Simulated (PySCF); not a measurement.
**CH₆Cl₂GeSi: core binding energies at several levels of theory**

How much do the core binding energies of CH₆Cl₂GeSi (`ClC[Si@H](Cl)[GeH3]`) depend on the level of theory, and what does each level cost?

Computed with PySCF 2.14.0, with density-fitted response routines of our own, on a single molecule in the gas phase. Atoms are numbered from 0 throughout.

### Step 1. The starting structure

11 atoms, charge 0, multiplicity 1; geometry from: GFN2-xTB. The atoms were then displaced at random by about 0.01 Å, so the start is not that level's minimum.

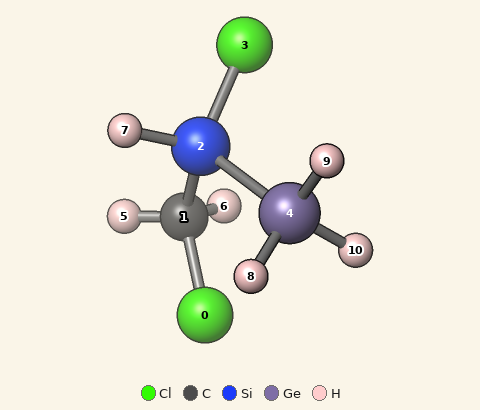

The starting geometry (chlorine green, carbon dark grey, silicon blue, germanium purple, hydrogen pink), atoms numbered; sticks join atoms by distance.

### Step 2. Relaxing the molecule at PBE0-D3(BJ)/def2-SVP

Job settings and geometry (Å):

```
{"job": {"xc": "PBE0", "basis": "def2-SVP", "d3": "d3bj", "grid": 1, "shake": 0.01, "kind": "geom"}, "charge": 0, "multiplicity": 1}
Cl    -0.561840    -2.151310     0.050860
C     -1.567390    -0.655700    -0.155350
Si    -0.465890     0.835820     0.314880
Cl    -0.920910     2.400210    -0.848470
Ge     1.729210     0.065510    -0.044150
H     -2.442210    -0.755450     0.477160
H     -1.876750    -0.627750    -1.191070
H     -0.741580     1.194100     1.705290
H      2.225250    -0.832600     1.061000
H      2.746670     1.171790    -0.077130
H      1.913550    -0.670450    -1.308690
```

On the command line:

```
$ OMP_NUM_THREADS=1 python probes_run.py task.json out
```

This one command runs all jobs of the session in turn.

The program printed:

```text
step   0  E = -3327.25560556  max force = 0.030918
step   1  E = -3327.26404367  max force = 0.006682
step   2  E = -3327.26497448  max force = 0.003827
step   3  E = -3327.26569627  max force = 0.001826
step   4  E = -3327.26614965  max force = 0.003733
step   5  E = -3327.26675006  max force = 0.005067
step   6  E = -3327.26704151  max force = 0.003422
step   7  E = -3327.26724276  max force = 0.000888
step   8  E = -3327.26726736  max force = 0.000723
step   9  E = -3327.26728570  max force = 0.000244
step  10  E = -3327.26728978  max force = 0.000295
optimisation converged
```

Run time: 1.7 min. Hardware: 1 thread of Arm Neoverse V1, shared host; peak memory 0.52 GiB.

Relaxation path:

```csv
step,energy from step 0 (eV),largest force component (eV/Å)
0,0.0000,1.5899
1,-0.2296,0.3436
2,-0.2549,0.1968
3,-0.2746,0.0939
4,-0.2869,0.1920
5,-0.3033,0.2606
6,-0.3112,0.1760
7,-0.3167,0.0457
8,-0.3173,0.0372
9,-0.3178,0.0125
10,-0.3179,0.0152
```

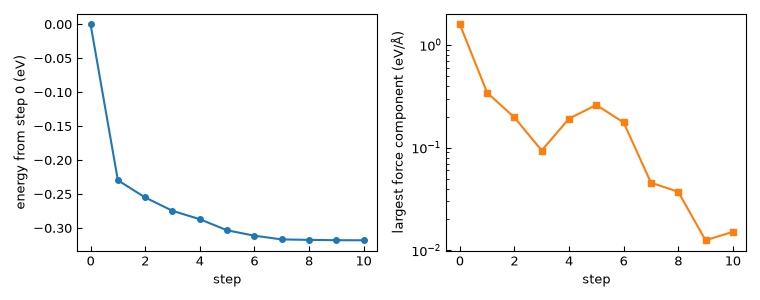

Energy and largest force along the relaxation.

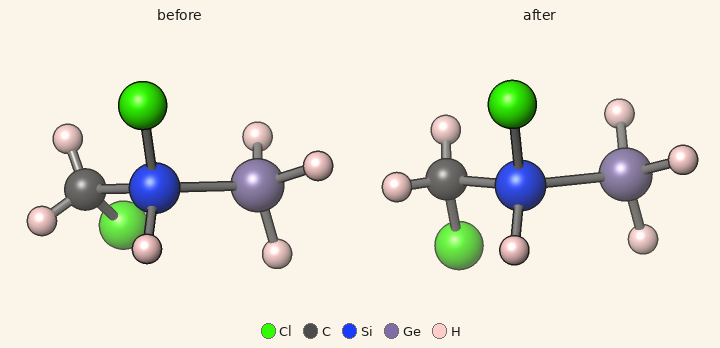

Before and after, at one scale.

Distances of close pairs at the start and the end, largest changes first:

| bond | before (Å) | after (Å) | change (Å) |
| --- | --- | --- | --- |
| Si2–Cl3 | 2.002 | 2.083 | +0.081 |
| Ge4–H10 | 1.475 | 1.540 | +0.065 |
| Ge4–H9 | 1.503 | 1.539 | +0.035 |
| Ge4–H8 | 1.508 | 1.536 | +0.028 |
| Si2–H7 | 1.462 | 1.490 | +0.028 |
| C1–Si2 | 1.913 | 1.889 | -0.024 |
| Si2–Ge4 | 2.354 | 2.377 | +0.023 |
| Cl0–C1 | 1.814 | 1.794 | -0.020 |

The final coordinates are the input of the step that follows.

```
                         at the end point                value
  point group (found at 0.08 Å tolerance)                   C1
rotational constants (GHz, main isotopes)  1.339, 1.134, 0.644
                        dipole moment (D)                 0.47
```

### Step 3. Core holes by ΔSCF: SCAN, X2C

Job settings and geometry (Å):

```
{"job": {"kind": "xps"}, "charge": 0, "multiplicity": 1}
Cl    -1.139575    -2.130722     0.658611
C     -1.607503    -0.619866    -0.187024
Si    -0.390930     0.707291     0.384512
Cl    -0.805067     2.443159    -0.688964
Ge     1.836714     0.041618    -0.107928
H     -2.649008    -0.383637     0.073987
H     -1.547140    -0.795574    -1.270419
H     -0.625058     0.990169     1.828575
H      2.329417    -1.054274     0.849264
H      2.765583     1.263730    -0.003160
H      1.869871    -0.486702    -1.553698
```

With the program's defaults for keys left out, this is: delta-SCF UKS SCAN, pcX-2 on the ionised atom, pcseg-1 elsewhere, spin-free X2C.

The program printed:

```text
ground state, core basis on atom 0 (Cl), 167 functions
  cycle   1  E = -3348.89187027  |g| = 3.33e-01
  cycle   2  E = -3348.88281117  |g| = 3.59e-01
  cycle   3  E = -3348.92031414  |g| = 5.43e-02
  cycle   4  E = -3348.92118609  |g| = 2.41e-02
  cycle   5  E = -3348.92134012  |g| = 4.15e-03
  cycle   6  E = -3348.92133987  |g| = 1.42e-03
  cycle   7  E = -3348.92133784  |g| = 2.29e-04
  E(ground) = -3349.08144673 Eh
hole in Cl 1s of atom 0
  cycle   1  E = -3243.70890706  |g| = 5.47e+00
  cycle   2  E = -3242.84480218  |g| = 2.47e+00
  cycle   3  E = -3237.18945254  |g| = 2.87e+00
  cycle   4  E = -3244.80979988  |g| = 4.81e-01
  cycle   5  E = -3244.80053795  |g| = 5.17e-01
  cycle   6  E = -3244.95286103  |g| = 5.27e-02
  cycle   7  E = -3244.95454086  |g| = 2.31e-02
  cycle   8  E = -3244.95484078  |g| = 9.75e-03
  cycle   9  E = -3244.95489840  |g| = 3.15e-03
  cycle  10  E = -3244.95490589  |g| = 7.34e-04
  cycle  11  E = -3244.95490831  |g| = 1.81e-04
  E(ion) = -3245.12178323 Eh   <S^2> = 0.7526   hole on atom = 1.000   binding energy = 2828.887 eV
hole in Cl 2p of atom 0
  cycle   1  E = -3340.84525626  |g| = 1.71e+00
  cycle   2  E = -3339.49047415  |g| = 1.71e+00
  cycle   3  E = -3340.77087159  |g| = 8.71e-01
  cycle   4  E = -3341.28828229  |g| = 1.90e-01
  cycle   5  E = -3341.30142438  |g| = 1.50e-01
  cycle   6  E = -3341.31256371  |g| = 2.50e-02
  cycle   7  E = -3341.31291831  |g| = 1.05e-02
  cycle   8  E = -3341.31299706  |g| = 2.39e-03
  cycle   9  E = -3341.31300672  |g| = 8.09e-04
  cycle  10  E = -3341.31300686  |g| = 2.87e-04
  E(ion) = -3341.47942093 Eh   <S^2> = 0.7518   hole on atom = 1.001   binding energy = 206.862 eV
  2p3/2 = 206.261 eV   2p1/2 = 207.915 eV
ground state, core basis on atom 1 (C), 156 functions
  cycle   1  E = -3348.73891866  |g| = 5.64e-02
  cycle   2  E = -3348.73891158  |g| = 1.27e-02
  cycle   3  E = -3348.73890011  |g| = 1.42e-02
  cycle   4  E = -3348.73896895  |g| = 2.49e-03
  cycle   5  E = -3348.73896812  |g| = 3.70e-04
  E(ground) = -3348.91207962 Eh
hole in C 1s of atom 1
  cycle   1  E = -3337.42507867  |g| = 1.51e+00
  cycle   2  E = -3334.74066492  |g| = 2.42e+00
  cycle   3  E = -3337.73041990  |g| = 6.28e-01
  cycle   4  E = -3337.95816815  |g| = 2.95e-01
  cycle   5  E = -3337.99919321  |g| = 1.36e-01
  cycle   6  E = -3338.00893735  |g| = 2.49e-02
  cycle   7  E = -3338.00932062  |g| = 8.70e-03
  cycle   8  E = -3338.00937274  |g| = 4.09e-03
  cycle   9  E = -3338.00938699  |g| = 1.87e-03
  cycle  10  E = -3338.00939115  |g| = 7.26e-04
  cycle  11  E = -3338.00939513  |g| = 3.69e-04
  E(ion) = -3338.17782348 Eh   <S^2> = 0.7782   hole on atom = 1.000   binding energy = 292.094 eV
ground state, core basis on atom 2 (Si), 167 functions
  cycle   1  E = -3348.83304674  |g| = 2.87e-01
  cycle   2  E = -3348.83297764  |g| = 4.23e-02
  cycle   3  E = -3348.83265671  |g| = 4.83e-02
  cycle   4  E = -3348.83323432  |g| = 1.05e-02
  cycle   5  E = -3348.83326847  |g| = 1.83e-03
  cycle   6  E = -3348.83326612  |g| = 1.79e-04
  E(ground) = -3348.96509523 Eh
hole in Si 1s of atom 2
  cycle   1  E = -3279.85564723  |g| = 4.35e+00
  cycle   2  E = -3279.36499420  |g| = 2.41e+00
  cycle   3  E = -3279.98359670  |g| = 1.14e+00
  cycle   4  E = -3280.83332496  |g| = 4.05e-01
  cycle   5  E = -3280.91831014  |g| = 1.63e-01
  cycle   6  E = -3280.93236078  |g| = 5.96e-02
  cycle   7  E = -3280.93423094  |g| = 1.45e-02
  cycle   8  E = -3280.93435162  |g| = 5.97e-03
  cycle   9  E = -3280.93437200  |g| = 2.09e-03
  cycle  10  E = -3280.93437543  |g| = 5.61e-04
  cycle  11  E = -3280.93437481  |g| = 2.41e-04
  E(ion) = -3281.07116952 Eh   <S^2> = 0.7526   hole on atom = 1.000   binding energy = 1847.488 eV
hole in Si 2p of atom 2
  cycle   1  E = -3344.51568512  |g| = 1.24e+00
  cycle   2  E = -3343.95642665  |g| = 1.43e+00
  cycle   3  E = -3344.74019030  |g| = 4.16e-01
  cycle   4  E = -3344.84833737  |g| = 1.31e-01
  cycle   5  E = -3344.85592729  |g| = 6.77e-02
  cycle   6  E = -3344.85873576  |g| = 1.14e-02
  cycle   7  E = -3344.85879354  |g| = 5.22e-03
  cycle   8  E = -3344.85881288  |g| = 1.73e-03
  cycle   9  E = -3344.85881230  |g| = 5.04e-04
  cycle  10  E = -3344.85881417  |g| = 1.34e-04
  E(ion) = -3344.99902521 Eh   <S^2> = 0.7519   hole on atom = 1.003   binding energy = 107.922 eV
  2p3/2 = 107.655 eV   2p1/2 = 108.282 eV
ground state, core basis on atom 3 (Cl), 167 functions
  cycle   1  E = -3348.92177197  |g| = 4.85e-01
  cycle   2  E = -3348.92180252  |g| = 5.12e-02
  cycle   3  E = -3348.92157460  |g| = 4.90e-02
  cycle   4  E = -3348.92221035  |g| = 1.00e-02
  cycle   5  E = -3348.92223529  |g| = 3.09e-03
  cycle   6  E = -3348.92224232  |g| = 4.30e-04
  E(ground) = -3349.07926351 Eh
hole in Cl 1s of atom 3
  cycle   1  E = -3243.71631420  |g| = 5.47e+00
  cycle   2  E = -3243.70676830  |g| = 2.33e+00
  cycle   3  E = -3244.13962424  |g| = 1.15e+00
  cycle   4  E = -3244.93004564  |g| = 2.47e-01
  cycle   5  E = -3244.96313303  |g| = 1.03e-01
  cycle   6  E = -3244.96899140  |g| = 4.59e-02
  cycle   7  E = -3244.96994738  |g| = 2.02e-02
  cycle   8  E = -3244.97017798  |g| = 3.09e-03
  cycle   9  E = -3244.97017862  |g| = 1.10e-03
  cycle  10  E = -3244.97018060  |g| = 2.33e-04
  E(ion) = -3245.13376232 Eh   <S^2> = 0.7520   hole on atom = 1.000   binding energy = 2828.501 eV
hole in Cl 2p of atom 3
  cycle   1  E = -3340.85318856  |g| = 1.71e+00
  cycle   2  E = -3340.49049701  |g| = 1.47e+00
  cycle   3  E = -3341.17875680  |g| = 4.37e-01
  cycle   4  E = -3341.31062874  |g| = 1.61e-01
  cycle   5  E = -3341.32469255  |g| = 7.34e-02
  cycle   6  E = -3341.32722962  |g| = 2.45e-02
  cycle   7  E = -3341.32754670  |g| = 6.32e-03
  cycle   8  E = -3341.32756252  |g| = 2.13e-03
  cycle   9  E = -3341.32756489  |g| = 2.52e-04
  E(ion) = -3341.49096618 Eh   <S^2> = 0.7517   hole on atom = 1.001   binding energy = 206.488 eV
  2p3/2 = 205.907 eV   2p1/2 = 207.561 eV
```

It took 47 s on 1 thread of Arm Neoverse V1, shared host; peak memory 0.62 GiB.

The holes in one table. −ε is the ground-state orbital energy:

```
       hole  stands for                     environment  ΔSCF (eV; 2p as the shell's mean)  −ε (eV)   ⟨S²⟩
Cl1s on Cl0         Cl0            chlorine bonded to C                            2828.89   2763.9  0.753
Cl2p on Cl0         Cl0            chlorine bonded to C                             206.81    193.7  0.752
  C1s on C1          C1     sp3 CH2 bonded to Cl and Si                             292.09    275.5  0.778
Si1s on Si2         Si2  silicon bonded to C, Cl, Ge, H                            1847.49   1794.8  0.753
Si2p on Si2         Si2  silicon bonded to C, Cl, Ge, H                             107.86     97.5  0.752
Cl1s on Cl3         Cl3           chlorine bonded to Si                            2828.50   2763.7  0.752
Cl2p on Cl3         Cl3           chlorine bonded to Si                             206.46    193.6  0.752
```

With the spin-orbit splitting: Cl0 2p3/2 206.26, 2p1/2 207.92 eV; Si2 2p3/2 107.66, 2p1/2 108.28 eV; Cl3 2p3/2 205.91, 2p1/2 207.56 eV. The table gives each 2p level as the mean over the whole 2p shell (two parts 2p3/2, one part 2p1/2), which differs a little from the single hole in the log.

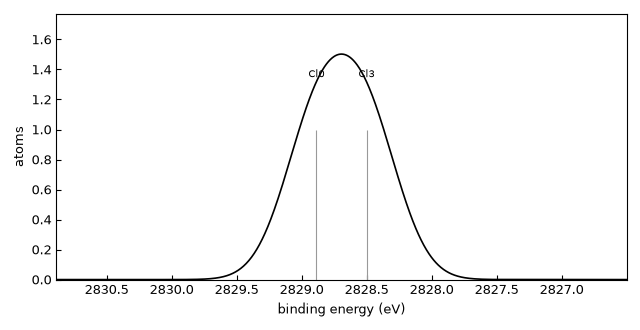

The Cl1s photoelectron lines, weighted by the number of atoms. Lines are broadened to a width of 0.60 eV (Gaussian).

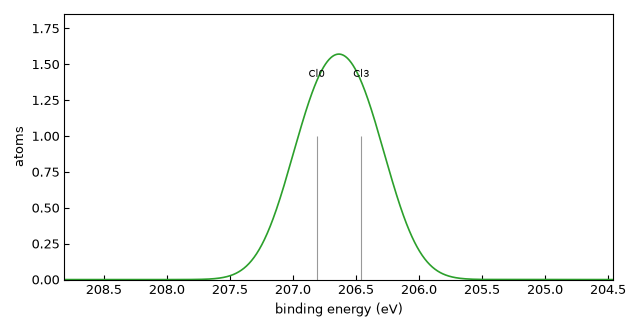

The Cl2p photoelectron lines, weighted by the number of atoms. Lines are broadened to a width of 0.60 eV (Gaussian).

### Step 4. X-ray photoelectron lines: B3LYP, X2C

Settings changed since step 3:

```diff
@@ -1,2 +1,2 @@
-{"job": {"kind": "xps"}, "charge": 0, "multiplicity": 1}
+{"job": {"kind": "xps", "xc": "B3LYP"}, "charge": 0, "multiplicity": 1}
 Cl    -1.139575    -2.130722     0.658611
```

Level: delta-SCF UKS B3LYP, pcX-2 on the ionised atom, pcseg-1 elsewhere, spin-free X2C.

The program printed:

```text
ground state, core basis on atom 0 (Cl), 167 functions
  cycle   1  E = -3348.96133178  |g| = 3.16e-01
  cycle   2  E = -3348.95414200  |g| = 3.55e-01
  cycle   3  E = -3348.99010188  |g| = 4.45e-02
  cycle   4  E = -3348.99054786  |g| = 2.26e-02
  cycle   5  E = -3348.99067417  |g| = 5.33e-03
  cycle   6  E = -3348.99068538  |g| = 1.40e-03
  cycle   7  E = -3348.99068620  |g| = 3.01e-04
  E(ground) = -3348.99497581 Eh
hole in Cl 1s of atom 0
  cycle   1  E = -3243.86976312  |g| = 5.52e+00
  cycle   2  E = -3243.12047987  |g| = 2.44e+00
  cycle   3  E = -3241.47433110  |g| = 2.21e+00
  cycle   4  E = -3245.07093672  |g| = 2.75e-01
  cycle   5  E = -3245.06794298  |g| = 2.96e-01
  cycle   6  E = -3245.11813958  |g| = 2.87e-02
  cycle   7  E = -3245.11862321  |g| = 1.06e-02
  cycle   8  E = -3245.11868295  |g| = 3.62e-03
  cycle   9  E = -3245.11868838  |g| = 9.95e-04
  cycle  10  E = -3245.11868943  |g| = 2.70e-04
  E(ion) = -3245.12299920 Eh   <S^2> = 0.7513   hole on atom = 1.000   binding energy = 2826.500 eV
hole in Cl 2p of atom 0
  cycle   1  E = -3340.93518952  |g| = 1.66e+00
  cycle   2  E = -3339.81099296  |g| = 1.66e+00
  cycle   3  E = -3341.02265792  |g| = 7.41e-01
  cycle   4  E = -3341.38195417  |g| = 1.57e-01
  cycle   5  E = -3341.39305517  |g| = 1.14e-01
  cycle   6  E = -3341.39916583  |g| = 1.84e-02
  cycle   7  E = -3341.39935253  |g| = 6.08e-03
  cycle   8  E = -3341.39937668  |g| = 1.32e-03
  cycle   9  E = -3341.39937773  |g| = 4.67e-04
  E(ion) = -3341.40367897 Eh   <S^2> = 0.7529   hole on atom = 1.001   binding energy = 206.570 eV
  2p3/2 = 205.854 eV   2p1/2 = 207.512 eV
ground state, core basis on atom 1 (C), 156 functions
  cycle   1  E = -3348.80635506  |g| = 4.21e-02
  cycle   2  E = -3348.80630756  |g| = 2.02e-02
  cycle   3  E = -3348.80631436  |g| = 1.91e-02
  cycle   4  E = -3348.80640926  |g| = 8.71e-04
  cycle   5  E = -3348.80640884  |g| = 1.43e-04
  E(ground) = -3348.81054745 Eh
hole in C 1s of atom 1
  cycle   1  E = -3337.49756029  |g| = 1.52e+00
  cycle   2  E = -3335.02627491  |g| = 2.37e+00
  cycle   3  E = -3337.85231146  |g| = 5.74e-01
  cycle   4  E = -3338.04478121  |g| = 2.35e-01
  cycle   5  E = -3338.06989002  |g| = 9.45e-02
  cycle   6  E = -3338.07468960  |g| = 1.48e-02
  cycle   7  E = -3338.07482648  |g| = 4.04e-03
  cycle   8  E = -3338.07483860  |g| = 2.00e-03
  cycle   9  E = -3338.07484182  |g| = 6.89e-04
  cycle  10  E = -3338.07484182  |g| = 1.86e-04
  E(ion) = -3338.07889957 Eh   <S^2> = 0.7635   hole on atom = 1.000   binding energy = 292.023 eV
ground state, core basis on atom 2 (Si), 167 functions
  cycle   1  E = -3348.87328268  |g| = 1.65e-01
  cycle   2  E = -3348.87330105  |g| = 4.23e-02
  cycle   3  E = -3348.87335371  |g| = 3.03e-02
  cycle   4  E = -3348.87355436  |g| = 5.09e-03
  cycle   5  E = -3348.87356064  |g| = 9.72e-04
  cycle   6  E = -3348.87356204  |g| = 1.19e-04
  E(ground) = -3348.87755801 Eh
hole in Si 1s of atom 2
  cycle   1  E = -3279.93498858  |g| = 4.39e+00
  cycle   2  E = -3279.82563354  |g| = 2.25e+00
  cycle   3  E = -3280.46163176  |g| = 9.33e-01
  cycle   4  E = -3280.96146598  |g| = 3.40e-01
  cycle   5  E = -3281.02742270  |g| = 9.83e-02
  cycle   6  E = -3281.03219567  |g| = 3.51e-02
  cycle   7  E = -3281.03281370  |g| = 8.20e-03
  cycle   8  E = -3281.03285580  |g| = 2.07e-03
  cycle   9  E = -3281.03286032  |g| = 4.38e-04
  E(ion) = -3281.03682735 Eh   <S^2> = 0.7519   hole on atom = 1.000   binding energy = 1846.040 eV
hole in Si 2p of atom 2
  cycle   1  E = -3344.56476241  |g| = 1.24e+00
  cycle   2  E = -3344.26553331  |g| = 1.26e+00
  cycle   3  E = -3344.84468383  |g| = 3.19e-01
  cycle   4  E = -3344.90621305  |g| = 9.33e-02
  cycle   5  E = -3344.91045448  |g| = 4.21e-02
  cycle   6  E = -3344.91146216  |g| = 6.68e-03
  cycle   7  E = -3344.91148922  |g| = 1.59e-03
  cycle   8  E = -3344.91149080  |g| = 6.37e-04
  cycle   9  E = -3344.91148992  |g| = 1.80e-04
  E(ion) = -3344.91541450 Eh   <S^2> = 0.7525   hole on atom = 1.002   binding energy = 107.815 eV
  2p3/2 = 107.545 eV   2p1/2 = 108.168 eV
ground state, core basis on atom 3 (Cl), 167 functions
  cycle   1  E = -3348.98902908  |g| = 2.63e-01
  cycle   2  E = -3348.98915560  |g| = 4.22e-02
  cycle   3  E = -3348.98918729  |g| = 2.76e-02
  cycle   4  E = -3348.98936317  |g| = 5.59e-03
  cycle   5  E = -3348.98937221  |g| = 1.27e-03
  cycle   6  E = -3348.98937108  |g| = 1.86e-04
  E(ground) = -3348.99361928 Eh
hole in Cl 1s of atom 3
  cycle   1  E = -3243.87801638  |g| = 5.52e+00
  cycle   2  E = -3244.36858687  |g| = 2.14e+00
  cycle   3  E = -3244.91456958  |g| = 6.81e-01
  cycle   4  E = -3245.10683056  |g| = 2.10e-01
  cycle   5  E = -3245.13222444  |g| = 6.78e-02
  cycle   6  E = -3245.13474057  |g| = 1.54e-02
  cycle   7  E = -3245.13484224  |g| = 7.85e-03
  cycle   8  E = -3245.13487526  |g| = 1.10e-03
  cycle   9  E = -3245.13487504  |g| = 1.89e-04
  E(ion) = -3245.13921216 Eh   <S^2> = 0.7512   hole on atom = 1.000   binding energy = 2826.022 eV
hole in Cl 2p of atom 3
  cycle   1  E = -3340.94444532  |g| = 1.66e+00
  cycle   2  E = -3340.97682535  |g| = 1.22e+00
  cycle   3  E = -3341.38363677  |g| = 2.11e-01
  cycle   4  E = -3341.40787989  |g| = 1.05e-01
  cycle   5  E = -3341.41497412  |g| = 2.56e-02
  cycle   6  E = -3341.41526468  |g| = 8.04e-03
  cycle   7  E = -3341.41529756  |g| = 1.63e-03
  cycle   8  E = -3341.41530031  |g| = 5.90e-04
  cycle   9  E = -3341.41530115  |g| = 8.17e-05
  E(ion) = -3341.41956380 Eh   <S^2> = 0.7520   hole on atom = 1.001   binding energy = 206.101 eV
  2p3/2 = 205.460 eV   2p1/2 = 207.110 eV
```

Run time: 82 s. Hardware: 1 thread of Arm Neoverse V1, shared host; peak memory 0.75 GiB.

Binding energies by hole, beside the orbital energy of the ground state; the difference holds orbital relaxation and, for a density functional, its self-interaction error:

| hole | stands for | environment | ΔSCF (eV; 2p as the shell's mean) | −ε (eV) | ⟨S²⟩ |
| --- | --- | --- | --- | --- | --- |
| Cl1s on Cl0 | Cl0 | chlorine bonded to C | 2826.50 | 2772.4 | 0.751 |
| Cl2p on Cl0 | Cl0 | chlorine bonded to C | 206.41 | 196.5 | 0.753 |
| C1s on C1 | C1 | sp3 CH2 bonded to Cl and Si | 292.02 | 278.8 | 0.763 |
| Si1s on Si2 | Si2 | silicon bonded to C, Cl, Ge, H | 1846.04 | 1804.3 | 0.752 |
| Si2p on Si2 | Si2 | silicon bonded to C, Cl, Ge, H | 107.75 | 100.1 | 0.753 |
| Cl1s on Cl3 | Cl3 | chlorine bonded to Si | 2826.02 | 2772.1 | 0.751 |
| Cl2p on Cl3 | Cl3 | chlorine bonded to Si | 206.01 | 196.3 | 0.752 |

With the spin-orbit splitting: Cl0 2p3/2 205.85, 2p1/2 207.51 eV; Si2 2p3/2 107.54, 2p1/2 108.17 eV; Cl3 2p3/2 205.46, 2p1/2 207.11 eV. The table gives each 2p level as the mean over the whole 2p shell (two parts 2p3/2, one part 2p1/2), which differs a little from the single hole in the log.

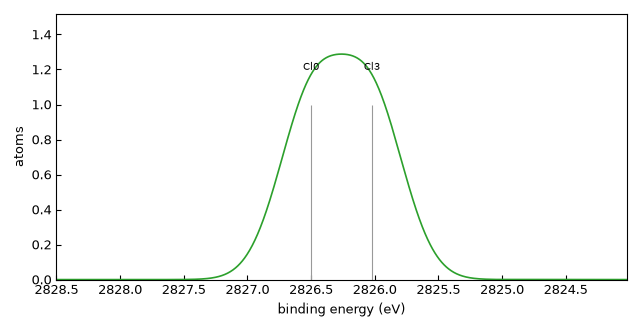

The Cl1s photoelectron lines, weighted by the number of atoms. Lines are broadened to a width of 0.60 eV (Gaussian).

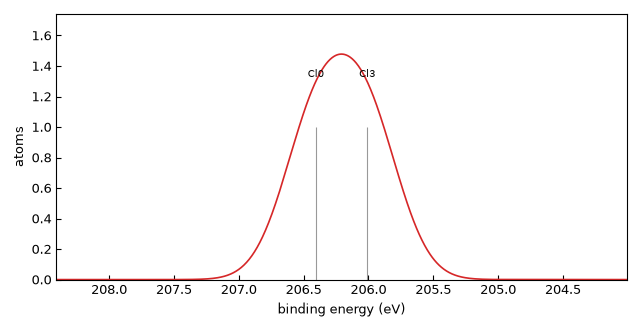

The Cl2p photoelectron lines, weighted by the number of atoms. Lines are broadened to a width of 0.60 eV (Gaussian).

(Continued in part 2 of 4.)
